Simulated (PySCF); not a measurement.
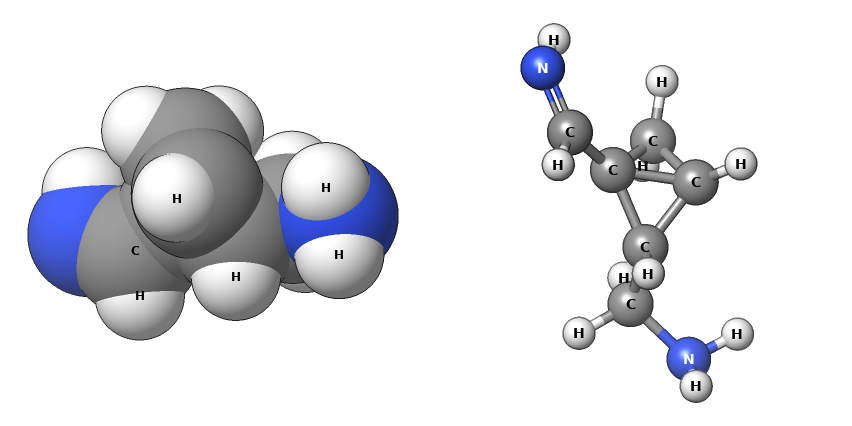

Two views of one molecule.

Computed geometry: GFN2-xTB optimisation. No frequency run is at hand to confirm it as a minimum.

Give the formula.

C6H10N2, 18 atoms: 6 carbon, 10 hydrogen and 2 nitrogen.

Give the symmetry (Schoenflies symbol).

C1.

How many bonds of each kind are drawn?

7 C–C, 7 C–H, 3 N–H, 2 C–N.

The parts below concern this one geometry. Atoms keep their numbers from picture to picture.

NMR shielding

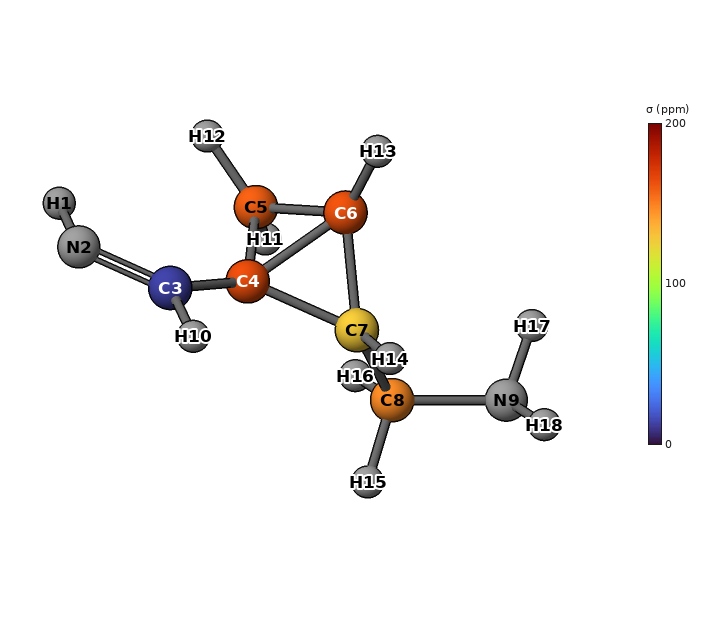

Atoms are coloured by their isotropic NMR shieldings (C only, the others grey). No frequency run is at hand to confirm it as a minimum. Properties computed with GIAO PBE0/pcSseg-1 NMR shielding, non-relativistic, gas phase (PySCF 2.14.0).

Give the isotropic NMR shieldings of the C atoms atom by atom.

```json
{"atom": "C3", "σ (ppm)": "13.9"}
{"atom": "C4", "σ (ppm)": "163.9"}
{"atom": "C5", "σ (ppm)": "158.4"}
{"atom": "C6", "σ (ppm)": "162.1"}
{"atom": "C7", "σ (ppm)": "127.6"}
{"atom": "C8", "σ (ppm)": "146.6"}
```

Electronic properties

No frequency run is at hand to confirm it as a minimum. Level of theory: PBE0/def2-SVPD, gas phase (PySCF 2.14.0). Excitations: vertical, linear response.

Estimate the HOMO–LUMO gap.

6.19 eV.

What is the mean static polarisability?

85.8 bohr³.

Estimate the dipole moment.

2.38 D.

Give the lowest vertical singlet excitation at this level.

5.03 eV.

Charges

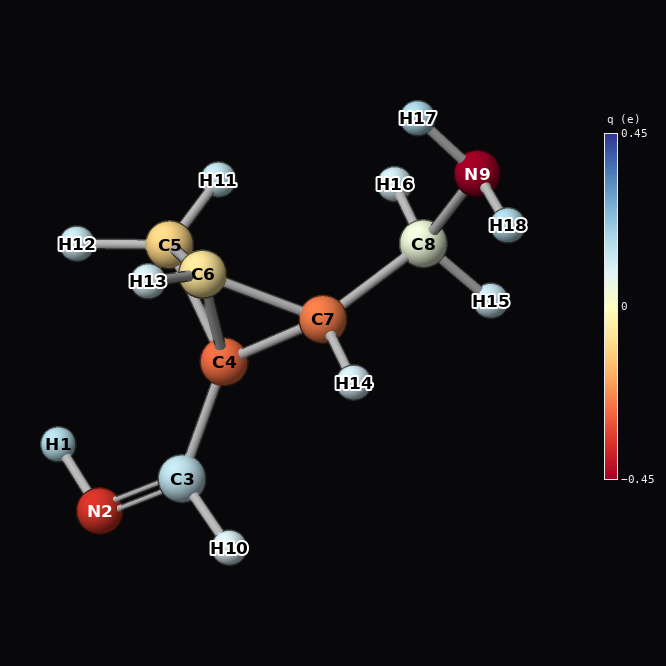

Atoms are coloured by their Mulliken charges. No frequency run is at hand to confirm it as a minimum. Level of theory: PBE0/pcSseg-1, gas phase (PySCF 2.14.0).

List the Mulliken charges.

```
atom  value (e)
  H1       0.15
  N2      −0.35
  C3       0.14
  C4      −0.26
  C5      −0.10
  C6      −0.07
  C7      −0.24
  C8       0.04
  N9      −0.45
 H10       0.10
 H11       0.13
 H12       0.13
 H13       0.11
 H14       0.11
 H15       0.13
 H16       0.11
 H17       0.17
 H18       0.16
```

Mulliken values depend strongly on the basis set and can even reverse the polarity of a bond.

Wall time of the runs with 18 atoms in the input: PBE0/pcSseg-1 NMR shielding, 25 s; TDDFT PBE0/def2-SVPD, 41 s. They ran on one thread of Arm Neoverse V1. The times give a sense of scale, and aren't a controlled comparison. The hosts were shared with other jobs.
